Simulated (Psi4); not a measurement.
# TPSS/def2-SVPD (core potential) run of AlIF2 (SMILES [F][Al]([F])[I])

What is the vertical singlet–triplet gap of AlIF2 at TPSS/def2-SVPD (core potential)? 

The results are computed with Psi4 1.11.

5 further runs of the same task are left out: 3 that didn't finish, 2 set aside as unsound or not needed.

### 1 The system as given

The species is AlIF2 (4 atoms), meant as a singlet with charge 0. As SMILES, `[F][Al]([F])[I]`. The shape is that of a PBE0-D4/def2-TZVP optimisation.

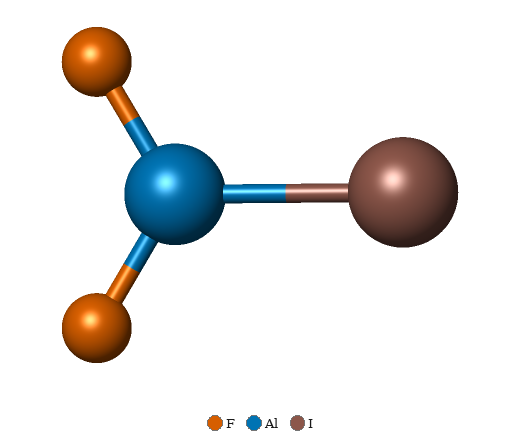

Viewed from a chosen angle; fluorine orange, aluminium blue, iodine brown.

### 2 Energy and gradient at TPSS/def2-SVPD (core potential)

Contents of alf2i.inp:

```
memory 1600 MB

molecule {
  F      1.129300     0.622700     1.165200
  Al     0.143500    -0.114200     0.091500
  F      0.299600    -1.724600    -0.131700
  I     -1.516900     1.155900    -1.145300
  symmetry c1
}

set {
  puream true
  e_convergence 1e-09
  d_convergence 1e-08
  scf_type pk
  dft_radial_points 99
  dft_spherical_points 590
}

gradient("tpss/def2-SVPD")
```

Started as:

```console
$ psi4 -n 1 alf2i.inp alf2i.out
```

alf2i.out:

```text
[...]
    !!!  WARNING: ECP capability is in beta. Please check occupations closely.  !!!
[...]
  Running in c1 symmetry.
[...]
  Nuclear repulsion =  228.909672659263435
[...]
  Multiplicity = 1
[...]
  Nalpha       = 28
  Nbeta        = 28
[...]
    Number of basis functions: 105
[...]
   @RKS iter   1:  -739.17688224940866   -1.80851e+00   9.83675e-03 DIIS/ADIIS
[...]
   @RKS iter  12:  -739.72123977193769   -3.63798e-12   7.34951e-09 DIIS
[...]
    Orbital Energies [Eh]
    ---------------------
    Doubly Occupied:
       1A    -55.709541     2A    -24.422617     3A    -24.422611
       4A     -6.668128     5A     -4.724532     6A     -4.715833
       7A     -4.714407     8A     -4.068070     9A     -2.644430
      10A     -2.638994    11A     -2.638833    12A     -1.840223
      13A     -1.837620    14A     -1.836462    15A     -1.829047
      16A     -1.829007    17A     -1.085186    18A     -1.076689
      19A     -0.667860    20A     -0.451039    21A     -0.416278
      22A     -0.394650    23A     -0.392074    24A     -0.377909
      25A     -0.369725    26A     -0.337923    27A     -0.276116
      28A     -0.269038
[...]
  @RKS Final Energy:  -739.72123977193769
   => Energetics <=
    Nuclear Repulsion Energy =            228.9096726592634354
    One-Electron Energy =               -1589.8483004774579967
    Two-Electron Energy =                 683.0313920600889332
    DFT Exchange-Correlation Energy =     -61.8140040138320259
    Empirical Dispersion Energy =           0.0000000000000000
    VV10 Nonlocal Energy =                  0.0000000000000000
    Total Energy =                       -739.7212397719376895
[...]
 Multipole Moments:
 ------------------------------------------------------------------------------------
     Multipole            Electronic (a.u.)      Nuclear  (a.u.)        Total (a.u.)
 ------------------------------------------------------------------------------------
 L = 1.  Multiply by 2.5417464519 to convert [e a0] to [Debye]
 Dipole X            :        -45.5371479           45.2230198           -0.3141281
 Dipole Y            :         34.8331259          -34.5928498            0.2402761
 Dipole Z            :        -33.9191703           33.6852390           -0.2339314
 Magnitude           :                                                    0.4594921
[...]
  -Total Gradient:
     Atom            X                  Y                   Z
    ------   -----------------  -----------------  -----------------
       1       -0.015442164903    -0.011796549860    -0.016877526434
       2        0.014783608205    -0.011323568987     0.011009601040
       3       -0.002307342626     0.025389988683     0.003659569917
       4        0.002925772680    -0.002239249295     0.002178523900
[...]
```

Wall time 1.8 min (1 thread of Intel Xeon at 2.50GHz (Skylake/Cascade Lake), shared host); peak memory 0.64 GiB.

### 3 The triplet

Contents of alf2i.json:

```json
{
  "schema_name": "qcschema_input",
  "schema_version": 1,
  "molecule": {
    "schema_name": "qcschema_molecule",
    "schema_version": 2,
    "symbols": ["F", "Al", "F", "I"],
    "geometry": [2.13406771, 1.17673246, 2.20190888, 0.2711757, -0.21580672, 0.17290994, 0.56616195, -3.25902167, -0.24887693, -2.86652556, 2.18433443, -2.16430333],
    "molecular_charge": 0,
    "molecular_multiplicity": 3,
    "fix_symmetry": "c1",
    "fix_com": true,
    "fix_orientation": true
  },
  "driver": "gradient",
  "model": {
    "method": "tpss",
    "basis": "def2-SVPD"
  },
  "keywords": {
    "reference": "uks",
    "puream": true,
    "e_convergence": 1e-09,
    "d_convergence": 1e-08,
    "scf_type": "pk",
    "dft_radial_points": 99,
    "dft_spherical_points": 590,
    "maxiter": 200
  }
}
```

Started as:

```console
$ psi4 --qcschema alf2i.json -n 1 --memory 1600MB
```

stdout:

```text
[...]
    !!!  WARNING: ECP capability is in beta. Please check occupations closely.  !!!
[...]
  Running in c1 symmetry.
[...]
  Nuclear repulsion =  228.909672807512464
[...]
  Multiplicity = 3
[...]
  Nalpha       = 29
  Nbeta        = 27
[...]
    Number of basis functions: 105
[...]
   @UKS iter   1:  -738.73950432903780   -1.42187e+00   9.48144e-03 DIIS/ADIIS
[...]
   @UKS iter  19:  -739.52772843731304   -7.95808e-13   4.78199e-09 DIIS
[...]
   @S^2 Observed:                2.003489534E+00
[...]
    Orbital Energies [Eh]
    ---------------------
    Alpha Occupied:
       1A    -55.648310     2A    -24.398054     3A    -24.398046
       4A     -6.748641     5A     -4.810859     6A     -4.795550
       7A     -4.790114     8A     -4.012690     9A     -2.586005
      10A     -2.585883    11A     -2.584233    12A     -1.926318
      13A     -1.923300    14A     -1.918481    15A     -1.906228
      16A     -1.906174    17A     -1.061017    18A     -1.052828
      19A     -0.747832    20A     -0.437878    21A     -0.396165
      22A     -0.391458    23A     -0.371663    24A     -0.368844
      25A     -0.359673    26A     -0.352374    27A     -0.347126
      28A     -0.333585    29A     -0.108614
    Alpha Virtual:
[...]
  @UKS Final Energy:  -739.52772843731304
   => Energetics <=
    Nuclear Repulsion Energy =            228.9096728075124645
    One-Electron Energy =               -1588.9100905423122185
    Two-Electron Energy =                 682.2525875629380607
    DFT Exchange-Correlation Energy =     -61.7798982654512088
    Empirical Dispersion Energy =           0.0000000000000000
    VV10 Nonlocal Energy =                  0.0000000000000000
    Total Energy =                       -739.5277284373130442
[...]
 Multipole Moments:
 ------------------------------------------------------------------------------------
     Multipole            Electronic (a.u.)      Nuclear  (a.u.)        Total (a.u.)
 ------------------------------------------------------------------------------------
 L = 1.  Multiply by 2.5417464519 to convert [e a0] to [Debye]
 Dipole X            :         42.6302743          -43.8357880           -1.2055136
 Dipole Y            :        -32.1400991           33.0622705            0.9221714
 Dipole Z            :         33.3844017          -34.2824665           -0.8980648
 Magnitude           :                                                    1.7635713
[...]
  -Total Gradient:
     Atom            X                  Y                   Z
    ------   -----------------  -----------------  -----------------
       1       -0.026163390336    -0.025428942787    -0.029828917218
       2       -0.029738490281     0.022736184592    -0.022167177046
       3       -0.000876591105     0.046124384822     0.009700072260
       4        0.056736431438    -0.043399541975     0.042264767192
[...]
```

The result, in JSON:

```text
{
 "driver": "gradient",
 "model": {
  "method": "tpss",
  "basis": "def2-SVPD"
 },
 "success": true,
 "return_result": [-0.026163390336390827, -0.025428942787080987, -0.02982891721785244, -0.029738490281263977, 0.022736184592449422, -0.02216717704620029, -0.000876591104645174, 0.04612438482165765, 0.009700072260179361, 0.05673643143781237, -0.04339954197492579, 0.04226476719182924],
 "properties": {
  "calcinfo_nbasis": 105,
  "calcinfo_nmo": 105,
  "calcinfo_nalpha": 29,
  "calcinfo_nbeta": 27,
  "calcinfo_natom": 4,
  "nuclear_repulsion_energy": 228.90967280751246,
  "return_energy": -739.527728437313,
  "return_gradient": [-0.026163390336390827, -0.025428942787080987, -0.02982891721785244, -0.029738490281263977, 0.022736184592449422, -0.02216717704620029, -0.000876591104645174, 0.04612438482165765, 0.009700072260179361, 0.05673643143781237, -0.04339954197492579, 0.04226476719182924],
  "scf_one_electron_energy": -1588.9100905423122,
  "scf_two_electron_energy": 682.2525875629381,
  "scf_xc_energy": -61.77989826545121,
  "scf_dipole_moment": [-1.2055136372324995, 0.9221713665369862, -0.8980648182556408],
  "scf_total_energy": -739.527728437313,
  "scf_total_gradient": [-0.026163390336390827, -0.025428942787080987, -0.02982891721785244, -0.029738490281263977, 0.022736184592449422, -0.02216717704620029, -0.000876591104645174, 0.04612438482165765, 0.009700072260179361, 0.05673643143781237, -0.04339954197492579, 0.04226476719182924],
  "scf_iterations": 19
 }
}
```

It took 3.4 min on 1 thread of Intel Xeon at 2.50GHz (Skylake/Cascade Lake), shared host; peak memory 0.64 GiB.

### 4 What came out

Level: TPSS/def2-SVPD (core potential).

| quantity | value |
| --- | --- |
| singlet: total energy | -739.72124 Eh |
| singlet: dipole moment | 1.17 D |
| singlet: HOMO energy | -7.32 eV |
| singlet: LUMO energy | -2.33 eV |
| singlet: HOMO–LUMO gap | 4.99 eV |
| singlet: largest force on an atom | 1.324 eV/Å |
| triplet: total energy | -739.52773 Eh |
| triplet: dipole moment | 4.48 D |
| triplet: HOMO energy (highest over α and β) | -2.96 eV |
| triplet: ⟨S²⟩ | 2.003 |
| triplet: largest force on an atom | 4.268 eV/Å |
| vertical energy of the triplet above the singlet | 5.266 eV |

**Reading.** At this shape the triplet lies 5.27 eV (121 kcal/mol) above the singlet. The largest force (singlet) is 1.32 eV/Å: the shape isn't a stationary point for this species at this level.
